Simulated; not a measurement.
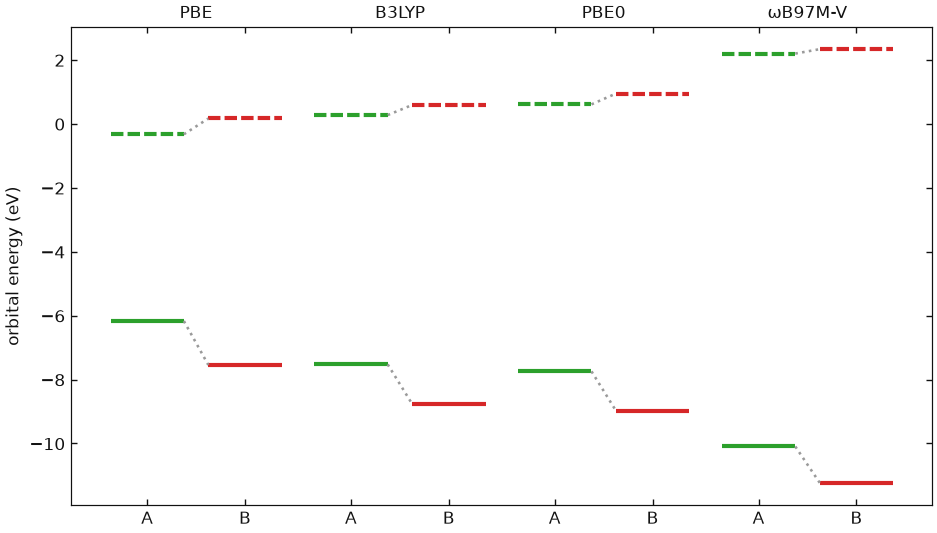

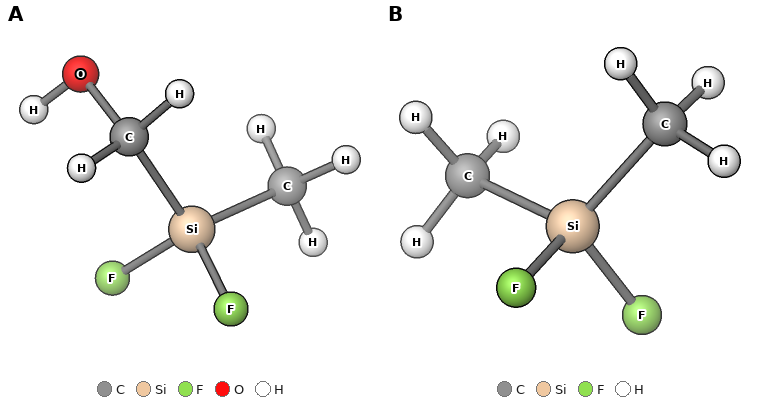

One change: A, C₂H₆F₂OSi (SMILES C[Si](F)(F)CO), becomes B, C₂H₆F₂Si (SMILES C[Si](C)(F)F). OH on C is replaced by H. HOMO (solid) and LUMO (dashed) computed in def2-TZVPP at PBE0-D4/def2-TZVP geometries, both minima by their frequencies, gas phase. Empty levels above zero depend strongly on the basis.

> What does the change do to HOMO and LUMO?

PBE: the HOMO falls by 1.38 eV, the LUMO rises by 0.49 eV, and the separation goes from 5.84 to 7.71 eV. B3LYP: the HOMO falls by 1.24 eV, the LUMO rises by 0.32 eV, and the separation goes from 7.80 to 9.36 eV. PBE0: the HOMO falls by 1.23 eV, the LUMO rises by 0.34 eV, and the separation goes from 8.35 to 9.93 eV. ωB97M-V: the HOMO falls by 1.14 eV, the LUMO rises by 0.14 eV, and the separation goes from 12.30 to 13.57 eV.

> Do the functionals agree on the effect?

They agree on the direction for both levels; the HOMO shift lies between −1.38 and −1.14 eV and the LUMO shift between 0.14 and 0.49 eV, while the separations themselves differ by up to 6.5 eV between functionals.

Caveats: one conformer of each flexible molecule.
